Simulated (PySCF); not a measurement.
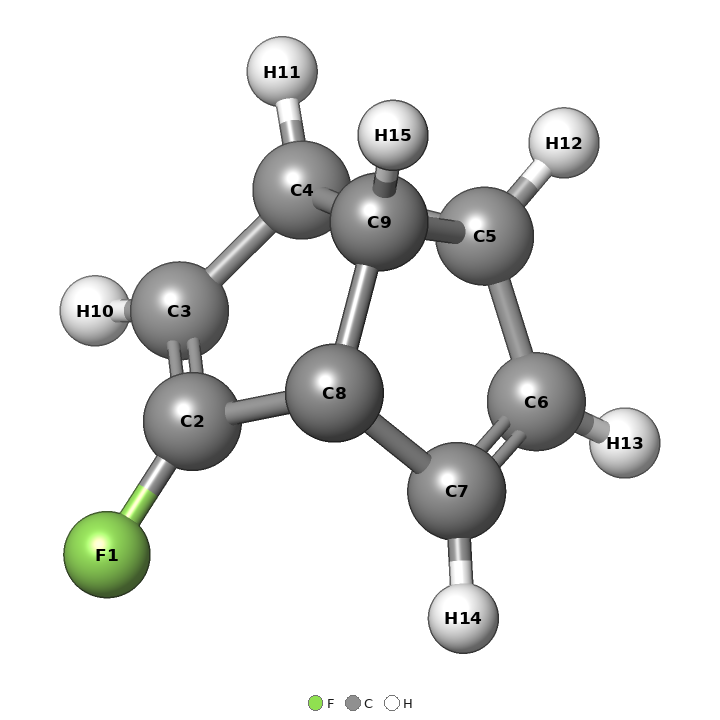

The species is neutral and a spin doublet. The geometry was computed by an optimisation with GFN2-xTB. No frequency run is at hand to confirm it as a minimum. Computed with UKS B3LYP, pcH-1 on C F H, non-relativistic (PySCF 2.14.0). Fermi-contact and spin-dipolar terms alone, no spin-orbit part.

### Which nucleus has the largest dipolar (anisotropic) hyperfine coupling?

13C at C8: principal values −62.2, −61.4, 123.5 MHz.

List the isotropic and dipolar parts for the nuclei with the largest dipolar parts, one of each equivalent set.

```tsv
atom	isotope	a_iso (MHz)	dipolar part (MHz)
C8	13C	265.3	−62.2, −61.4, 123.5
F1	19F	7.6	−33.2, 4.4, 28.8
C3	13C	30.2	−12.3, −10.3, 22.6
C6	13C	36.3	−9.3, −7.6, 16.9
C2	13C	−11.2	−12.6, −0.3, 12.9
C5	13C	5.2	−6.3, −4.3, 10.5
C4	13C	7.0	−5.8, −4.2, 10.0
C7	13C	8.8	−7.9, −0.6, 8.4
```

The PySCF run behind this (15 atoms in its input) took 84 s (wall time) on one thread of Arm Neoverse V1, with a peak memory of 1 GiB. The host was shared with other jobs, which can slow a run.
